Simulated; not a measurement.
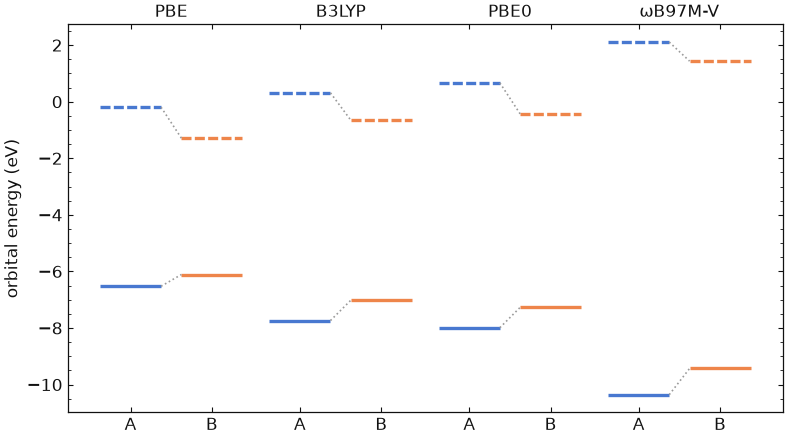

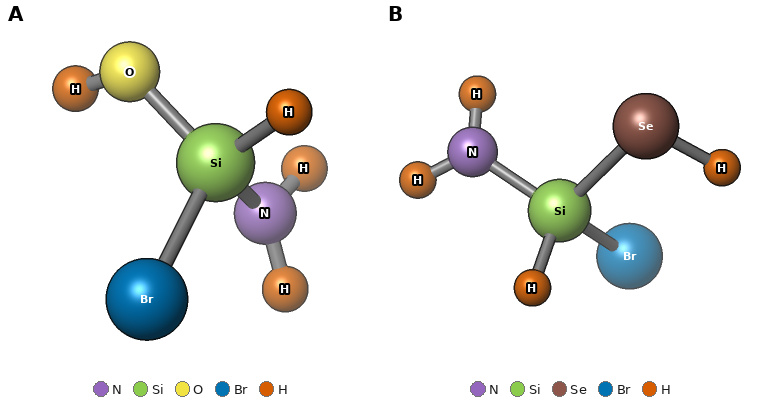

One change: A, SiNH₄OBr (SMILES N[Si@@H](O)Br), becomes B, SiNH₄SeBr (SMILES N[Si@H]([SeH])Br). OH on Si is replaced by SeH. HOMO (solid) and LUMO (dashed) computed in def2-TZVPP at PBE0-D4/def2-TZVP geometries, both minima by their frequencies, gas phase. Empty levels above zero depend strongly on the basis.

Q: What does the change do to HOMO and LUMO?

A: PBE: the HOMO rises by 0.42 eV, the LUMO falls by 1.10 eV, and the separation goes from 6.33 to 4.82 eV. B3LYP: the HOMO rises by 0.72 eV, the LUMO falls by 0.97 eV, and the separation goes from 8.05 to 6.36 eV. PBE0: the HOMO rises by 0.72 eV, the LUMO falls by 1.10 eV, and the separation goes from 8.65 to 6.83 eV. ωB97M-V: the HOMO rises by 0.93 eV, the LUMO falls by 0.67 eV, and the separation goes from 12.46 to 10.86 eV.

Q: Do the functionals agree on the effect?

A: They agree on the direction for both levels; the HOMO shift lies between 0.42 and 0.93 eV and the LUMO shift between −1.10 and −0.67 eV, while the separations themselves differ by up to 6.1 eV between functionals.
